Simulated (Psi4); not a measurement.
## Single-point calculation of C2H2F4

- system: C2H2F4, SMILES FCC(F)(F)F
- method: r2SCAN/cc-pVTZ, RKS (Psi4 1.11)

The geometry comes from this level: PBE0-D4/def2-TZVP.

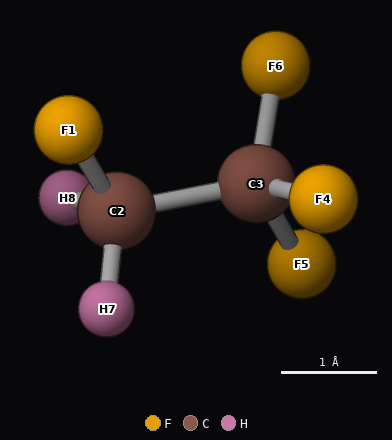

Figure 1. The input geometry (ball-and-stick view, seen at a tilt; atoms are numbered from 1 in the order of the input).

The input (run.py):
```python
import psi4

psi4.set_memory('1600 MB')
psi4.set_num_threads(1)
psi4.core.set_output_file('c2h2f4.out', False)

m = psi4.geometry("""
F     -0.224600    -1.506500     0.915200
C     -0.211200    -0.737800    -0.211700
C      0.211200     0.674300     0.135500
F      1.434400     0.711300     0.662400
F      0.217100     1.411800    -0.982100
F     -0.624600     1.243600     1.002900
H      0.502000    -1.148600    -0.930100
H     -1.212300    -0.705100    -0.647900
symmetry c1
""")

psi4.set_options({
    'basis': 'cc-pVTZ',
    'reference': 'rks',
    'scf_type': 'df',
    'scf_initial_accelerator': 'none',
})

E, wfn = psi4.energy("R2SCAN", return_wfn=True)
print(f'total energy {E:.8f} hartree = {E * 27.211386:.5f} eV')
for k, v in sorted(psi4.core.scalar_variables().items()):
    print(f'{k:45s} {v:18.10f}')
```

Launch command:
```bash
python run.py
```

Output:
```
=> Loading Basis Set <=

    Name: CC-PVTZ
    Role: ORBITAL
    Keyword: BASIS

         ---------------------------------------------------------
                                   SCF
                              RKS Reference
                        1 Threads,   1525 MiB Core
         ---------------------------------------------------------

  ==> Geometry <==

    Molecular point group: c1
    Full point group: C1

    Geometry (in Angstrom), charge = 0, multiplicity = 1:

       Center              X                  Y                   Z               Mass
    ------------   -----------------  -----------------  -----------------  -----------------
         F           -0.367004330258    -1.827163275377     0.642065002522    18.998403162730
         C           -0.353604330258    -1.058463275377    -0.484834997478    12.000000000000
         C            0.068795669742     0.353636724623    -0.137634997478    12.000000000000
         F            1.291995669742     0.390636724623     0.389265002522    18.998403162730
         F            0.074695669742     1.091136724623    -1.255234997478    18.998403162730
         F           -0.767004330258     0.922936724623     0.729765002522    18.998403162730
         H            0.359595669742    -1.469263275377    -1.203234997478     1.007825032230
         H           -1.354704330258    -1.025763275377    -0.921034997478     1.007825032230

  Running in c1 symmetry.

  Rotational constants: A =      0.17920  B =      0.09358  C =      0.09220 [cm^-1]
  Rotational constants: A =   5372.36916  B =   2805.47529  C =   2764.03758 [MHz]
  Nuclear repulsion =  273.039960987056929

  Charge       = 0
  Multiplicity = 1
  Electrons    = 50
  Nalpha       = 25
  Nbeta        = 25

  ==> Algorithm <==

  SCF Algorithm Type is DF.
  DIIS enabled.
  MOM disabled.
  Fractional occupation disabled.
  Guess Type is SAD.
  Energy threshold   = 1.00e-06
  Density threshold  = 1.00e-06
  Integral threshold = 1.00e-12

  ==> Primary Basis <==

  Basis Set: CC-PVTZ
    Blend: CC-PVTZ
    Number of shells: 72
    Number of basis functions: 208
    Number of Cartesian functions: 240
    Spherical Harmonics?: true
    Max angular momentum: 3

  ==> DFT Potential <==

   => LibXC <=

    Version 7.1.2

   => Composite Functional: R2SCAN <=

    r2SCAN Meta-GGA XC Functional  (0.1021/acs.jpclett.0c02405)

    Deriv               =              1
    GGA                 =           TRUE
    Meta                =           TRUE

    Exchange Hybrid     =          FALSE
    MP2 Hybrid          =          FALSE

   => Exchange Functionals <=

    1.0000   XC_MGGA_X_R2SCAN

   => Correlation Functionals <=

    1.0000   XC_MGGA_C_R2SCAN

   => LibXC Density Thresholds  <==

    XC_MGGA_C_R2SCAN:  1.00E-15
    XC_MGGA_X_R2SCAN:  1.00E-11

   => Molecular Quadrature <=

    Radial Scheme          =       TREUTLER
    Pruning Scheme         =           NONE
    Nuclear Scheme         =       TREUTLER

    Blocking Scheme        =         OCTREE
    BS radius alpha        =              1
    Pruning alpha          =              1
    Radial Points          =             75
    Spherical Points       =            302
    Total Points           =         172682
    Total Blocks           =           1337
    Max Points             =            256
    Max Functions          =            208
    Weights Tolerance      =       1.00E-15

   => Loading Basis Set <=

    Name: (CC-PVTZ AUX)
    Role: JKFIT
    Keyword: DF_BASIS_SCF

  ==> Integral Setup <==

  DFHelper Memory: AOs need 0.179 GiB; user supplied 0.179 GiB.
  SCF_SUBTYPE=INCORE selected. In-core MEM_DF algorithm will be used.
  Using in-core AOs.

  ==> MemDFJK: Density-Fitted J/K Matrices <==

    J tasked:                   Yes
    K tasked:                    No
    wK tasked:                   No
    Memory [MiB]:               182
    Algorithm:                 Core
    Schwarz Cutoff:           1E-12
    Mask sparsity (%):       2.7413
    Fitting Condition:        1E-10

   => Auxiliary Basis Set <=

  Basis Set: (CC-PVTZ AUX)
    Blend: CC-PVTZ-JKFIT
    Number of shells: 170
    Number of basis functions: 534
    Number of Cartesian functions: 646
    Spherical Harmonics?: true
    Max angular momentum: 4

  Cached 33.4% of DFT collocation blocks in 0.633 [GiB].

  Minimum eigenvalue in the overlap matrix is 1.2220219775E-03.
  Reciprocal condition number of the overlap matrix is 1.8978512004E-04.
    Using symmetric orthogonalization.

  ==> Pre-Iterations <==

  SCF Guess: Superposition of Atomic Densities via on-the-fly atomic UHF (no occupation information).

   -------------------------
    Irrep   Nso     Nmo
   -------------------------
     A        208     208
   -------------------------
    Total     208     208
   -------------------------

  ==> Iterations <==

                           Total Energy        Delta E     RMS |[F,P]|

   @DF-RKS iter SAD:  -476.49050992076013   -4.76491e+02   0.00000e+00
   @DF-RKS iter   1:  -476.63444279877046   -1.43933e-01   2.98836e-03 DIIS
   @DF-RKS iter   2:  -476.60935397042027    2.50888e-02   3.26228e-03 DIIS
   @DF-RKS iter   3:  -476.76966668025904   -1.60313e-01   4.11364e-04 DIIS
   @DF-RKS iter   4:  -476.77180236380883   -2.13568e-03   1.48596e-04 DIIS
   @DF-RKS iter   5:  -476.77212737968341   -3.25016e-04   3.55903e-05 DIIS
   @DF-RKS iter   6:  -476.77214379607926   -1.64164e-05   1.36114e-05 DIIS
   @DF-RKS iter   7:  -476.77214603419299   -2.23811e-06   4.10029e-06 DIIS
   @DF-RKS iter   8:  -476.77214624399699   -2.09804e-07   1.19772e-06 DIIS
   @DF-RKS iter   9:  -476.77214626421789   -2.02209e-08   2.59262e-07 DIIS
  Energy and wave function converged.

  ==> Post-Iterations <==

   Electrons on quadrature grid:
      Ntotal   =   50.0000237826 ; deviation = 2.378e-05

    Orbital Energies [Eh]
    ---------------------

    Doubly Occupied:

       1A    -24.533735     2A    -24.530849     3A    -24.530821
       4A    -24.504275     5A    -10.291609     6A    -10.145958
       7A     -1.288842     8A     -1.201258     9A     -1.198827
      10A     -1.188644    11A     -0.756583    12A     -0.646201
      13A     -0.570624    14A     -0.570326    15A     -0.545595
      16A     -0.488527    17A     -0.482144    18A     -0.436849
      19A     -0.436502    20A     -0.410985    21A     -0.398068
      22A     -0.396396    23A     -0.378325    24A     -0.337975
      25A     -0.329433

    Virtual:

      26A      0.032959    27A      0.064586    28A      0.081293
      29A      0.151622    30A      0.158655    31A      0.170916
      32A      0.180962    33A      0.263780    34A      0.297043
      35A      0.309005    36A      0.333870    37A      0.360246
      38A      0.361891    39A      0.413843    40A      0.436891
      41A      0.474751    42A      0.536306    43A      0.545666
      44A      0.604088    45A      0.661277    46A      0.682700
      47A      0.687563    48A      0.757297    49A      0.796653
      50A      0.826968    51A      0.831522    52A      0.833593
      53A      0.865270    54A      0.909545    55A      0.910594
      56A      0.919934    57A      0.944722    58A      0.947216
      59A      1.016133    60A      1.045362    61A      1.076670
      62A      1.085757    63A      1.140343    64A      1.190660
      65A      1.203271    66A      1.238814    67A      1.285419
      68A      1.337774    69A      1.359580    70A      1.491827
      71A      1.605395    72A      1.656928    73A      1.711504
      74A      1.778017    75A      1.854335    76A      1.899024
      77A      1.914445    78A      1.924221    79A      1.925462
      80A      1.975004    81A      1.990047    82A      2.094814
      83A      2.095938    84A      2.151439    85A      2.162223
      86A      2.226626    87A      2.242984    88A      2.288367
      89A      2.328549    90A      2.363480    91A      2.374922
      92A      2.448101    93A      2.478463    94A      2.525915
      95A      2.547610    96A      2.557942    97A      2.625495
      98A      2.721681    99A      2.866074   100A      2.887838
     101A      2.901778   102A      2.926405   103A      2.998899
     104A      3.030889   105A      3.049860   106A      3.089477
     107A      3.106681   108A      3.118271   109A      3.166668
     110A      3.193894   111A      3.247457   112A      3.274439
     113A      3.329292   114A      3.381707   115A      3.399453
     116A      3.433912   117A      3.512432   118A      3.523067
     119A      3.561725   120A      3.582763   121A      3.599533
     122A      3.632180   123A      3.729269   124A      3.824680
     125A      3.847052   126A      3.881666   127A      3.902370
     128A      4.023263   129A      4.059322   130A      4.110297
     131A      4.209187   132A      4.265575   133A      4.288510
     134A      4.363890   135A      4.589617   136A      4.770141
     137A      4.781037   138A      4.805483   139A      4.831221
     140A      4.870423   141A      4.875043   142A      4.887474
     143A      4.971319   144A      5.046595   145A      5.095726
     146A      5.157498   147A      5.188628   148A      5.289459
     149A      5.363427   150A      5.592980   151A      5.885430
     152A      6.014960   153A      6.069041   154A      6.088340
     155A      6.885126   156A      6.920602   157A      6.925028
     158A      6.925202   159A      6.928586   160A      6.930243
     161A      6.930662   162A      6.937850   163A      6.944076
     164A      6.964841   165A      6.968814   166A      7.050228
     167A      7.065924   168A      7.071558   169A      7.100440
     170A      7.120728   171A      7.127768   172A      7.169843
     173A      7.183254   174A      7.359008   175A      7.403537
     176A      7.407960   177A      7.433264   178A      7.487020
     179A      7.506985   180A      7.636742   181A      7.690154
     182A      7.690639   183A      8.336134   184A      8.342248
     185A      8.363511   186A      8.413193   187A      8.424331
     188A      8.466880   189A      8.507704   190A      8.510749
     191A      8.596777   192A      8.789586   193A      8.835213
     194A      8.853949   195A      8.938382   196A      8.963758
     197A      8.999342   198A      9.092941   199A      9.180905
     200A      9.187078   201A      9.187824   202A      9.202398
     203A     10.531465   204A     11.268559   205A     11.621314
     206A     11.785030   207A     12.045291   208A     12.766214

    Final Occupation by Irrep:
              A
    DOCC [    25 ]
    NA   [    25 ]
    NB   [    25 ]

  @DF-RKS Final Energy:  -476.77214626421789

   => Energetics <=

    Nuclear Repulsion Energy =            273.0399609870569293
    One-Electron Energy =               -1203.9496338168141847
    Two-Electron Energy =                 507.4550817455874494
    DFT Exchange-Correlation Energy =     -53.3175551800480676
    Empirical Dispersion Energy =           0.0000000000000000
    VV10 Nonlocal Energy =                  0.0000000000000000
    Total Energy =                       -476.7721462642178949

Computation Completed

Properties will be evaluated at   0.000000,   0.000000,   0.000000 [a0]

Properties computed using the SCF density matrix

 Multipole Moments:

 ------------------------------------------------------------------------------------
     Multipole            Electronic (a.u.)      Nuclear  (a.u.)        Total (a.u.)
 ------------------------------------------------------------------------------------

 L = 1.  Multiply by 2.5417464519 to convert [e a0] to [Debye]
 Dipole X            :          0.9654528           -1.1523862           -0.1869334
 Dipole Y            :          2.5634496           -2.8838426           -0.3203930
 Dipole Z            :          1.8371592           -2.4686435           -0.6314843
 Magnitude           :                                                    0.7323716

 ------------------------------------------------------------------------------------

	total time  =         28 seconds =       0.47 minutes
```

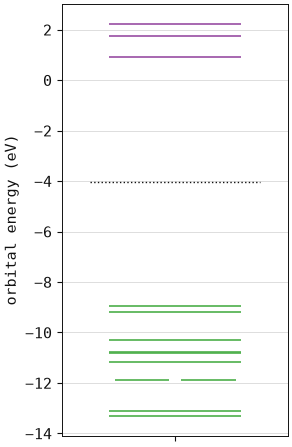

Figure 2. Orbital energies near the frontier; the dotted line parts filled from empty levels, and levels within 0.02 eV of each other stand side by side. Highest filled −8.96 eV, lowest empty 0.90 eV, 9.86 eV apart.

Results in brief:

```json
{"quantity": "outcome", "value": "converged"}
{"quantity": "total energy", "value": "−476.772146 hartree"}
{"quantity": "basis functions", "value": "208"}
{"quantity": "HOMO", "value": "−8.96 eV"}
{"quantity": "LUMO", "value": "0.90 eV"}
{"quantity": "dipole moment", "value": "1.86 D"}
{"quantity": "hardware", "value": "1 thread of Intel Xeon (Sapphire Rapids), 16 GiB of memory available, shared host"}
{"quantity": "wall time", "value": "29 s"}
{"quantity": "peak memory", "value": "1 GiB"}
```
